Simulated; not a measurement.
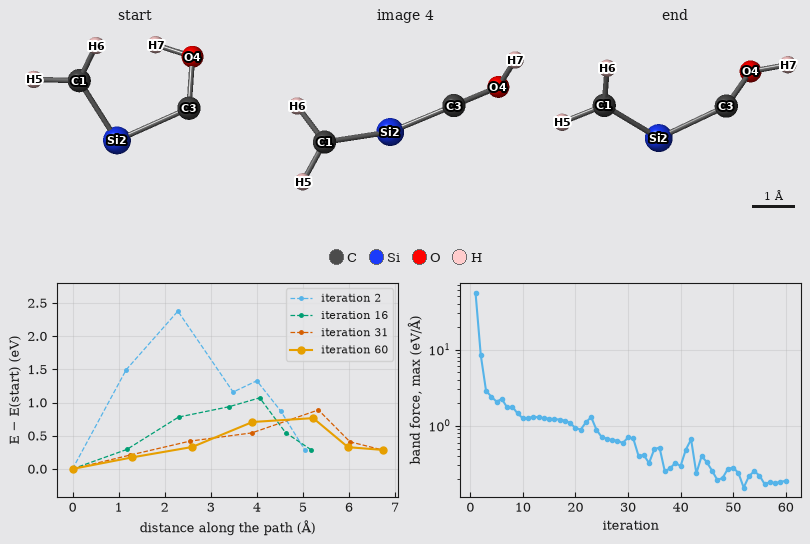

NEB run on C$_{2}$H$_{3}$OSi (charge −1). Images are numbered from 0 (start) to 6 (end). The plot follows the band through its iterations. A ball-and-stick model, seen at a tilt.

Method: RKS B3LYP-D4/def2-SVP. Set-up: 5 movable images; climbing image from the first iteration; force threshold 0.05 eV/Å; iteration limit 60; optimiser FIRE; starting path through a guess of the saddle point.

**Did the band converge, and can the barrier be trusted?**

The result isn't final. The band hadn't converged when the run stopped after 60 iterations. The largest component of the band force went from 56 to 0.19 eV/Å. The barrier read from it is provisional: over the last two iterations the highest image moved from 0.78 eV to 0.77 eV. The first iteration put the highest image at 9.40 eV. The energy climbs by 0.77 eV to image 4 and then falls by 0.48 eV, so the end point sits at +0.29 eV.

Limits of the set-up: the basis has no diffuse functions, which an anion needs.

Run time: the B3LYP-D4/def2-SVP path search behind this (7 atoms in its input) lasted 10 min of wall time on one thread of Arm Neoverse V1, with a peak memory of 0.16 GiB. The host was shared with other jobs. The program was a development build.
